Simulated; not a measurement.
# Mo2S4 sheet: levels of theory, part 2 of 2

The task, for Mo2S4 sheet: compare levels of theory; the runs are relaxing the atoms and single point.

unnamed code; DFT PBE+D3(BJ), scalar-relativistic, plane waves, PAW, and further levels as typed in the inputs. Earlier steps stand in the parts before.

### 5 Single point: HSE06, no spin, mesh 6×6×1

It takes the final geometry of step 2.

input.yaml

```yaml
crystal:
  lattice:
    - [3.16, 0.0, 0.0]
    - [-1.58, 2.736640276, 0.0]
    - [0.0, 0.0, 42.3539999998]
  atoms:
    - { symbol: S, position: [0.6666666667, 0.3333333333, 0.2135673414] }
    - { symbol: Mo, position: [0.3333333333, 0.6666666667, 0.250516266] }
    - { symbol: S, position: [0.6666666667, 0.3333333333, 0.2874249774] }
    - { symbol: S, position: [0.3333333333, 0.6666666667, 0.3565991998] }
    - { symbol: Mo, position: [0.6666666667, 0.3333333333, 0.3935079112] }
    - { symbol: S, position: [0.3333333333, 0.6666666667, 0.4304568358] }
  periodic: [true, true, false]
scf:
  occupations: { method: gaussian, width: 0.01 }
  n_extra_bands: 8
output:
  eigenvalues: true
  eigenstates:
    kpoints:
      - [0.333333, 0.333333, 0.0]
      - [0.0, 0.0, 0.0]
      - [0.166667, 0.166667, 0.0]
      - [0.175, 0.175, 0.0]
      - [0.183333, 0.183333, 0.0]
    top_band: c8
    e_range: [-2.5, 3]
  write_density: true
  write_potential: true
  elf: true
  volumetric_format: npy
kpoints:
  mp_grid: { grid: [6, 6, 1] }
hamiltonian:
  xc: hse06
```

The run is started by

```bash
> dft run input.yaml --threads 4 --pin off --max-ram 14336MiB --backend cpu --events-out ev --progress --plain --runs-dir out
```

Standard output:

```text
Warning: RAYON_NUM_THREADS=4 ignored (pool sized by the plan → 4); use --threads N
scf.n_extra_bands = 8 over 26 filled bands (N_el = 52.0): the run solves 34 bands
Engine: dft, x86_64-unknown-linux-gnu
Pseudopotentials: kind: paw
Pseudopotential: S, paw, valence charge 6, recommended cutoff 420 eV (normal), S.paw
Pseudopotential: Mo, paw, valence charge 14, recommended cutoff 420 eV (normal), Mo.paw
Functional definition: HSE06
  parameter a = 0.25
  parameter omega = 0.11/bohr
  exchange = pbe_x - a*pbe_x_sr(omega) + a*exact_x_sr(omega)
  correlation = pbe_c
Crystal: 6 atoms, lattice volume = 366.268 Å³
Basis set: ecut = 420 eV, 7077 PW (Γ)
Bands: 34, of which v1, the nominal top of the filled ones, is band 26 counted from 1 (25 counted from 0)
Symmetry: 12 space group operations
Space group: P-3m1 (ITA 164), of the structure as read, at distance tolerance 7.2e-5 Å
k-points: 7 of 36
Non-local potential: S, projectors of the file, l = 0: 2, l = 1: 2, l = 2: 2
Non-local potential: Mo, projectors of the file, l = 0: 3, l = 1: 2, l = 2: 2, l = 3: 1
PAW form: soft (Blöchl's): semilocal exchange-correlation on the pseudo side does not see the compensation charge
PAW frozen core: S, regenerated for the run's functional, and the local potential with it (the file was generated under x = pbe(κ = 0.804, μ = 0.2195149727645171), c = pbe(β = 0.06672455060314922))
PAW frozen core: Mo, regenerated for the run's functional, and the local potential with it (the file was generated under x = pbe(κ = 0.804, μ = 0.2195149727645171), c = pbe(β = 0.06672455060314922))
PAW one-centre angular grid: S, 110 points (default); XC on 64 Gauss nodes
PAW one-centre angular grid: Mo, 590 points (default); XC on 64 Gauss nodes
Initial density: superposition of atomic densities (neutral atoms: chi_scale 0, normalization atom), corrected by the library's trained network
Initial wavefunctions: pseudopotential atomic-orbital guess
Functional: x = pbe(κ = 0.804, μ = 0.2195149727645171), c = pbe(β = 0.06672455060314922), warm-up for x = pbe(κ = 0.804, μ = 0.2195149727645171) + 0.25 (exact − pbe) at short range (hse, ω = 0.20786987370883472 Å⁻¹), c = pbe(β = 0.06672455060314922); HSE06 as pw.x's `hse` composes it (authors' and Libxc's form: `xc: wpbeh`)
SCF iter   1: F=—  HF=-13525.540646 eV  |F-HF|=—  |Δ(HF+E_count)|=         —  Δρ=3.24e-3  dr2=8.27e-2  ethr=1.77e-3  ⟨swp⟩=6.7  Hψ=1143  notcnv=0
preconditioner: auto → none  [insulator: Δε(μ)=1.176 eV  Ē_g=8.142 eV  σ=0.010 eV  W_gap=1.00  n_scr=26 (ndim 8)  ℏωp=11.6 eV  f_vac=0.696  D(μ)=0.00/eV (n_scr^D=0)]
SCF iter   2: F=—  HF=-13525.683590 eV  |F-HF|=—  |Δ(HF+E_count)|=   1.43e-1  Δρ=5.86e-3  dr2=1.55e0  ethr=1.59e-4  ⟨swp⟩=5.6  Hψ=789  notcnv=0
iter 3 solved again at ethr=1.39e-5 eV; its pass at ethr=1.59e-4 eV (dr2=7.21e-3 eV) is discarded
SCF iter   3: F=—  HF=-13525.548779 eV  |F-HF|=—  |Δ(HF+E_count)|=   1.35e-1  Δρ=1.45e-3  dr2=7.26e-3  ethr=1.39e-5  ⟨swp⟩=3.0  Hψ=1178  notcnv=0
SCF iter   4: F=—  HF=-13525.552353 eV  |F-HF|=—  |Δ(HF+E_count)|=   3.57e-3  Δρ=4.79e-4  dr2=1.31e-3  ethr=1.39e-5  ⟨swp⟩=3.6  Hψ=539  notcnv=0
SCF iter   5: F=—  HF=-13525.552551 eV  |F-HF|=—  |Δ(HF+E_count)|=   1.98e-4  Δρ=3.63e-4  dr2=1.75e-3  ethr=2.52e-6  ⟨swp⟩=4.0  Hψ=608  notcnv=0
SCF iter   6: F=—  HF=-13525.552340 eV  |F-HF|=—  |Δ(HF+E_count)|=   2.11e-4  Δρ=1.61e-4  dr2=3.24e-4  ethr=2.52e-6  ⟨swp⟩=2.0  Hψ=435  notcnv=0
SCF iter   7: F=-13525.552310 eV  HF=-13525.552310 eV  |F-HF|=1.31e-7  |Δ(HF+E_count)|=   3.03e-5  Δρ=2.16e-5  dr2=9.45e-7  ethr=6.23e-7  ⟨swp⟩=3.6  Hψ=508  notcnv=0
SCF 1 stopped early in 7 iterations: F = -13525.552310 eV  dr2 = 9.45e-7
Initial density: handed on by an earlier stage of this run
Initial wavefunctions: those handed on with the density
Functional: x = pbe(κ = 0.804, μ = 0.2195149727645171) + 0.25 (exact − pbe) at short range (hse, ω = 0.20786987370883472 Å⁻¹), c = pbe(β = 0.06672455060314922); HSE06 as pw.x's `hse` composes it (authors' and Libxc's form: `xc: wpbeh`)
Exchange kernel: α = 0.2500, screened, ω = 0.2079 Å⁻¹, Wigner–Seitz truncation, v(0) = 1044.3111 eV·Å³, q-mesh 6×6×1, nearest image of the exchange supercell L = 18.96 Å, pair-density grid 20×20×288, without the augmentation charges, whose exchange is taken in its separable form by FFT convolution over the k-point mesh (the finest that the files' search goes to), smooth part of the exact exchange by density-matrix convolution
Frozen-core exchange: fock
SCF iter   1: F=—  HF=-13531.643091 eV  |F-HF|=—  |Δ(HF+E_count)|=         —  Δρ=6.47e-3  dr2=3.16e-1  ethr=1.82e-8  ⟨swp⟩=11.0  Hψ=1642  notcnv=0
preconditioner: auto → none  [insulator: Δε(μ)=1.765 eV  Ē_g=9.648 eV  σ=0.010 eV  W_gap=1.00  n_scr=26 (ndim 8)  ℏωp=11.6 eV  f_vac=0.697  D(μ)=0.00/eV (n_scr^D=0)]
SCF iter   2: F=—  HF=-13531.722515 eV  |F-HF|=—  |Δ(HF+E_count)|=   7.94e-2  Δρ=8.61e-3  dr2=8.96e-1  ethr=1.82e-8  ⟨swp⟩=6.9  Hψ=1278  notcnv=0  recentre
SCF iter   3: F=—  HF=-13531.594236 eV  |F-HF|=—  |Δ(HF+E_count)|=   1.28e-1  Δρ=3.03e-3  dr2=9.66e-2  ethr=1.82e-8  ⟨swp⟩=6.9  Hψ=1269  notcnv=0
SCF iter   4: F=—  HF=-13531.580951 eV  |F-HF|=—  |Δ(HF+E_count)|=   1.33e-2  Δρ=6.63e-4  dr2=4.10e-3  ethr=1.82e-8  ⟨swp⟩=6.0  Hψ=1063  notcnv=0
SCF iter   5: F=—  HF=-13531.595587 eV  |F-HF|=—  |Δ(HF+E_count)|=   1.46e-2  Δρ=7.54e-4  dr2=2.87e-3  ethr=1.82e-8  ⟨swp⟩=5.4  Hψ=992  notcnv=0
SCF iter   6: F=—  HF=-13531.594933 eV  |F-HF|=—  |Δ(HF+E_count)|=   6.55e-4  Δρ=1.35e-4  dr2=8.35e-5  ethr=1.82e-8  ⟨swp⟩=5.0  Hψ=856  notcnv=0
SCF iter   7: F=—  HF=-13531.595284 eV  |F-HF|=—  |Δ(HF+E_count)|=   3.51e-4  Δρ=9.68e-5  dr2=4.50e-5  ethr=1.82e-8  ⟨swp⟩=4.0  Hψ=710  notcnv=0
SCF iter   8: F=-13531.595272 eV  HF=-13531.595273 eV  |F-HF|=5.63e-7  |Δ(HF+E_count)|=   1.08e-5  Δρ=1.42e-5  dr2=2.49e-6  ethr=1.82e-8  ⟨swp⟩=3.0  Hψ=528  notcnv=0
SCF 2 stopped early in 8 iterations: F = -13531.595272 eV  dr2 = 2.49e-6
hybrid outer 1: dexx = +1.730e-2 eV, tail = 2.59e-5 eV
Exchange kernel: α = 0.2500, screened, ω = 0.2079 Å⁻¹, Wigner–Seitz truncation, v(0) = 1044.3111 eV·Å³, q-mesh 6×6×1, nearest image of the exchange supercell L = 18.96 Å, pair-density grid 20×20×288, without the augmentation charges, whose exchange is taken in its separable form by FFT convolution over the k-point mesh (the finest that the files' search goes to), smooth part of the exact exchange by density-matrix convolution
Frozen-core exchange: fock
SCF iter   1: F=—  HF=-13531.595208 eV  |F-HF|=—  |Δ(HF+E_count)|=         —  Δρ=2.43e-5  dr2=1.54e-6  ethr=2.49e-7  ⟨swp⟩=3.4  Hψ=569  notcnv=0
preconditioner: auto → none  [insulator: Δε(μ)=1.723 eV  Ē_g=9.549 eV  σ=0.010 eV  W_gap=1.00  n_scr=26 (ndim 8)  ℏωp=11.6 eV  f_vac=0.697  D(μ)=0.00/eV (n_scr^D=0)]
iter 2 solved again at ethr=1.46e-10 eV; its pass at ethr=2.18e-9 eV (dr2=7.59e-8 eV) is discarded
SCF iter   2: F=—  HF=-13531.595208 eV  |F-HF|=—  |Δ(HF+E_count)|=   1.36e-7  Δρ=9.21e-6  dr2=1.25e-7  ethr=1.46e-10  ⟨swp⟩=3.0  Hψ=1006  notcnv=0
SCF iter   3: F=-13531.595208 eV  HF=-13531.595208 eV  |F-HF|=1.51e-8  |Δ(HF+E_count)|=   1.39e-8  Δρ=1.93e-6  dr2=6.50e-8  ethr=1.46e-10  ⟨swp⟩=3.0  Hψ=514  notcnv=0
SCF 3 converged in 3 iterations: F = -13531.595208 eV  dr2 = 6.50e-8
hybrid outer 2: dexx = +4.630e-7 eV, tail = 1.45e-7 eV, Δε = 8.78e-4 eV (about 6.84e-5 eV left of the loop's levels)
NSCF: frozen V_eff on 5 k-points
WARN: The output density's exchange-correlation potential varies sharply where the density is thin. Do not read a vacuum level from v_tot or v_xc, or from such a field of the output density. On a cell that repeats whose density bears no net charge and no dipole along the vacuum's axis use v_es (v_loc + v_h of the components); under efield.dipole_correction with no amplitude use v_es + v_field, which holds any external_charges[].barrier, or the levels of the report's work_function block, which leave it out; under a non-zero efield.amplitude the vacuum is tilted and has no level; on a cell that repeats and bears such a dipole with no correction it is tilted too, and efield.dipole_correction with no amplitude gives each side of its ramp a level where efield: is served; in a cell that repeats whose density bears a net charge (total_charge, or a fill off its count) it is curved and has none; of a slab under crystal.periodic whose density bears no net charge use v_es, which has a level on each side, short of where the two are joined; of another it falls or rises all the way out and has none; of a slab beside external_charges read slab_vacuum_level instead, which it has where they leave it neutral. The grid or the basis barely resolves most such structure, and the values can differ between equally converged runs; as a rule a tighter scf.convergence.dr2_threshold does not remove it. Where the density itself ripples (under the LDA too) a higher basis.ecutwfc lessens it. The files hold the spikes' plane waves up to the density's cutoff. Files: v_tot_of_output_density and the like, and their columns of v_z.tsv (output.write_potential); v_xc_of_output_density and the like, and their columns of v_comp_z.tsv (output.write_potential_components). Measured: with its Gaussian average of σ = 0.25 Å subtracted twice, the exchange-correlation potential is over 0.1 eV at 693 of the grid points where the equally averaged density (valence and model cores) is under 1e-3 e/Å³, and 0.671 eV at the most among them, at an averaged density of 1.4e-4 e/Å³. The input density's (outcome.potential() and, of a run that writes arrays, v_tot and v_xc) is over 0.1 eV, so measured, at 687 points of its own thin density, 0.670 eV at the most. See output.write_potential in the manual, Limitations
hybrid SCF converged: 2 outer / 11 inner (+7 warm-up), last move |dexx| = 4.63e-7 eV, tail = 1.45e-7 eV
Stability not checked: this state was not tested for a lower state beside it, because the functional holds exact exchange (a hybrid, or Hartree-Fock), whose exchange loop this test does not read (fock_operator; see scf.lower_state_search)
Free energy (F): -13531.595208 eV
Frozen-core exchange: fock
Harris-Foulkes:  -13531.595208 eV  (|F-HF|=1.51e-8)
Internal energy: -13531.595208 eV  (E = F + TS)
E sigma→0 (E₀):  -13531.595208 eV
Fermi energy:    -4.997517 eV
--- Per-component energies (eV) ---
  E_band       = -1246.040575
  E_kinetic    = 1308.192104
  E_local      = -197223.157329  (includes V_loc(G=0)·N_el)
  E_nonlocal   = 394.015010
  E_hartree    = 97735.654975
  E_xc         = -607.177748
  E_vxc        = -646.559487  (∫ρ·V_xc dr)
  E_exx        = -128.849807  (= α·E_x^exact, valence–valence)
  E_paw        = -8827.780448  (= ΣΔE_a)
  E_vpaw       = -292.171225  (= ΣTr[D̂ρ^β])
  E_aug_tail   = 0.000080  (compensation charges beyond the density's cutoff)
  E_ewald      = 93818.759837
  E_core_change = -1.251883  (= ΣΔE_core)
  E_smearing   = -0.000000  (= −TS)
  E_closure    = -0.000000  (closes the sum)
  Σ components = -13531.595208   (vs F -13531.595208, Δ=-1.82e-12)
--- Band table (eV; the first three rows and the last of 7) ---
  k-point 0: bands = ["-71.2158", "-71.2158", "-43.9623", "-43.9622", "-43.6860", "-43.6860", "-43.6860", "-43.6860", "-22.2616", "-22.0713", "-20.8385", "-20.5471", "-13.1938", "-12.5297", "-9.3842", "-9.3842", "-9.3735", "-9.3735", "-9.1477", "-8.0490", "-8.0490", "-8.0145", "-8.0145", "-7.8937", "-6.6716", "-5.8594", "-2.8332", "-2.8332", "-2.8052", "-2.8052", "-2.6316", "-2.6316", "-2.5155", "-2.5155"]
  k-point 1: bands = ["-71.2035", "-71.2035", "-43.9382", "-43.9381", "-43.8098", "-43.8098", "-43.7141", "-43.7141", "-21.8103", "-21.6239", "-20.6364", "-20.3803", "-12.7154", "-12.0684", "-10.2721", "-10.2214", "-10.0002", "-9.4545", "-8.9258", "-8.8968", "-8.6870", "-8.6458", "-7.9003", "-7.4598", "-6.8732", "-6.5756", "-3.4649", "-3.2154", "-3.1072", "-3.0292", "-2.9512", "-2.7829", "-2.1788", "-2.0898"]
  k-point 2: bands = ["-71.1788", "-71.1787", "-44.0510", "-44.0510", "-43.8892", "-43.8891", "-43.7700", "-43.7700", "-20.7477", "-20.5930", "-20.1646", "-20.0088", "-12.5376", "-12.2615", "-11.4275", "-11.1268", "-10.9451", "-10.6022", "-9.6273", "-9.5724", "-8.5151", "-8.2025", "-7.9942", "-7.9140", "-7.6044", "-7.4520", "-3.5291", "-3.5181", "-3.4116", "-3.1383", "-2.2574", "-1.7757", "-1.4233", "-1.1998"]
  k-point 6: bands = ["-71.1602", "-71.1602", "-44.0398", "-44.0398", "-44.0032", "-44.0032", "-43.8525", "-43.8525", "-19.7070", "-19.7070", "-19.6564", "-19.6564", "-12.5960", "-12.4839", "-11.7313", "-11.7313", "-11.0874", "-10.9218", "-10.5524", "-10.5524", "-9.7363", "-9.7363", "-8.8887", "-8.8887", "-6.4236", "-6.3190", "-4.1360", "-4.1360", "-2.8825", "-2.2267", "-1.9873", "-1.9873", "-0.4057", "-0.4057"]
  the weakly bound empty levels are not read free of the cell's end (exact_exchange)
```

Wall time 83 s (4 threads of Intel Xeon 6975P-C (Granite Rapids), shared host); peak memory 5.3 GiB.

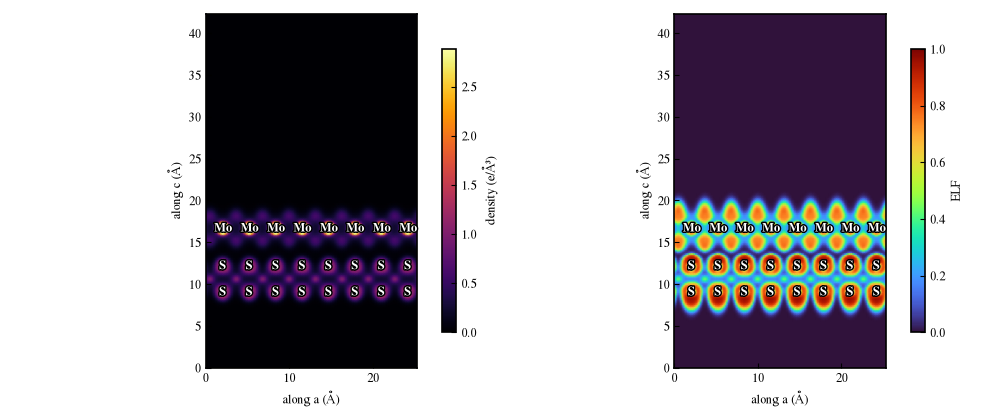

Density (left) and ELF (right) in a lattice plane of the grid's cell (edges 3.16 and 42.35 Å, at 0.333 of the third edge), which holds S and Mo. Only atoms in the plane are labelled; the density scale stops at 2.88 e/Å³. Both are smooth fields of the valence electrons: close to the nuclei they are not physical.

Outside the cores ELF peaks at 0.96 beside S, off the lines to its neighbours, 0.9 Å from S; 0.87 on the S–Mo line, 0.8 Å from S; 0.49 between the atoms, 1.8 Å from Mo.

### 6 Single point: HSE06 with spin-orbit coupling

It takes the final geometry of step 2.

input.yaml: that of step 5 with these lines changed.

```diff
@@ -27,6 +27,2 @@
     e_range: [-2.5, 3]
-  write_density: true
-  write_potential: true
-  elf: true
-  volumetric_format: npy
 kpoints:
@@ -35 +31,5 @@
   xc: hse06
+  pseudopotentials: { kind: paw_fr }
+magnetization:
+  noncollinear: true
+  spin_orbit: true
```

The run is started by

```bash
> dft run input.yaml --threads 4 --pin off --max-ram 14336MiB --backend cpu --events-out ev --progress --plain --runs-dir out
```

Standard output, cut to the lines that bear on the results:

```text
Warning: RAYON_NUM_THREADS=4 ignored (pool sized by the plan → 4); use --threads N
scf.n_extra_bands = 8 over 52 filled bands (N_el = 52.0): the run solves 60 bands
[...]
Pseudopotentials: kind: paw_fr
Pseudopotential: S, paw_fr, valence charge 6, recommended cutoff 420 eV (normal), S.paw#standard-fr
Pseudopotential: Mo, paw_fr, valence charge 14, recommended cutoff 420 eV (normal), Mo.paw#standard-fr
[... 1 set-up line as earlier in the session ...]
[...]
non-collinear run that drives no moment, with spin-orbit: no starting moment large enough to seed its density (crystal.atoms[].spin), no starting occupations that ask for one, no magnetisation constraint and no magnetic field, so the semilocal B_xc is pinned to zero
Crystal: 6 atoms, lattice volume = 366.268 Å³
Basis set: ecut = 420 eV, 7077 PW (Γ)
Bands: 60, of which v1, the nominal top of the filled ones, is band 52 counted from 1 (51 counted from 0)
[...]
hybrid outer 2: dexx = +1.749e-5 eV, tail = 1.46e-7 eV, Δε = 7.21e-3 eV (about 3.07e-4 eV left of the loop's levels)
NSCF: frozen V_eff on 5 k-points
hybrid SCF converged: 2 outer / 11 inner (+9 warm-up), last move |dexx| = 1.75e-5 eV, tail = 1.46e-7 eV
Magnetization: |M| = 0.0000 μB,  M = (+0.0000, +0.0000, +0.0000) μB
Absolute magnetization: 0.0000 μB (∫|m|)
  site 0: m = (+0.0000, +0.0000, +0.0000) μB, |m| = 0.0000 μB  (R = 0.99 Å)
  site 1: m = (+0.0000, +0.0000, +0.0000) μB, |m| = 0.0000 μB  (R = 0.99 Å)
  site 2: m = (+0.0000, +0.0000, +0.0000) μB, |m| = 0.0000 μB  (R = 0.99 Å)
  site 3: m = (+0.0000, +0.0000, +0.0000) μB, |m| = 0.0000 μB  (R = 0.99 Å)
  site 4: m = (+0.0000, +0.0000, +0.0000) μB, |m| = 0.0000 μB  (R = 0.99 Å)
  site 5: m = (+0.0000, +0.0000, +0.0000) μB, |m| = 0.0000 μB  (R = 0.99 Å)
Free energy (F): -13529.427383 eV
Frozen-core exchange: fock
[...]
E sigma→0 (E₀):  -13529.427383 eV
Fermi energy:    -5.000094 eV
[...]
--- Band table (eV; the first three rows and the last of 7) ---
[...]
  the weakly bound empty levels are not read free of the cell's end (exact_exchange)
```

Wall time 6.4 min (4 threads of Intel Xeon 6975P-C (Granite Rapids), shared host); peak memory 13 GiB.

### 7 Results

This closing draws on all 2 parts.

```
step                           level   k mesh  energy (eV)  gap on the mesh (eV)     time
   2                      PBE+D3(BJ)  12×12×1   -13527.798                  1.20     14 s
   3                             PBE  12×12×1   -13525.557                  1.20    3.5 s
   4    PBE with spin-orbit coupling  12×12×1   -13527.914                  1.19     23 s
   5                           HSE06    6×6×1   -13531.595                  1.72     83 s
   6  HSE06 with spin-orbit coupling    6×6×1   -13529.427                  1.71  6.4 min
```

Totals of different systems or levels have different zeros; only balanced differences at one level mean anything.

**Reading.** The rows set the runs side by side; convergence of the settings was not tested in this session.
